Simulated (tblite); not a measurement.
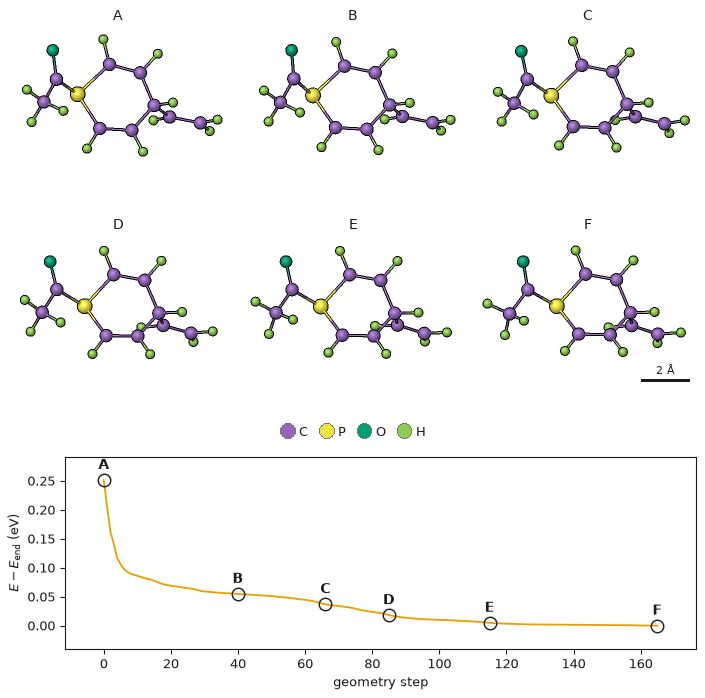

Frames of a relaxation of C9H11OP, marked on the history of the run. Style: ball-and-stick. Shown at a tilt.

These are results of GFN2-xTB geometry optimisation, gas phase (tblite), not measurements. 

What happens along the run?

Answer. After 165 geometry steps the energy has fallen by 0.251 eV. The largest move after the best rigid fit is that of an H atom, 1.05 Å. Largest moves by element: H 1.05 Å, C 0.67 Å, P 0.40 Å, O 0.30 Å. Near-neighbour distances that change, for instance: C–P 1.839 → 1.807 Å, C–O 1.226 → 1.204 Å, C–C 1.348 → 1.327 Å, C–H 1.112 → 1.094 Å. Among the angles between lasting bonds that change: C–C–C 116.2° → 111.1°, C–P–C 101.6° → 97.0°, C–C–C 127.7° → 123.1°. Among other motions, torsion angles change about C–C by about 30°, C–C by about 30°. Cost: 1.6 s on 1 thread of Arm Neoverse V1, on a shared host. From step 0 to 40: an H atom moves most (0.20 Å), energy −0.197 eV. From step 40 to 66: an H atom moves most (0.34 Å), energy −0.018 eV. From step 66 to 85: an H atom moves most (0.29 Å), energy −0.019 eV. From step 85 to 115: an H atom moves most (0.29 Å), energy −0.013 eV. From step 115 to 165: an H atom moves most (0.25 Å), energy −0.005 eV.

```tsv
step	E − E(0), eV
0	0.0000
1	-0.0471
2	-0.0894
3	-0.1108
4	-0.1350
5	-0.1452
6	-0.1536
7	-0.1584
8	-0.1619
9	-0.1636
10	-0.1652
18	-0.1803
26	-0.1875
34	-0.1945
43	-0.1977
51	-0.2009
59	-0.2061
67	-0.2156
75	-0.2222
83	-0.2301
92	-0.2389
100	-0.2413
108	-0.2436
116	-0.2470
124	-0.2489
132	-0.2495
141	-0.2499
149	-0.2504
157	-0.2507
165	-0.2514
```
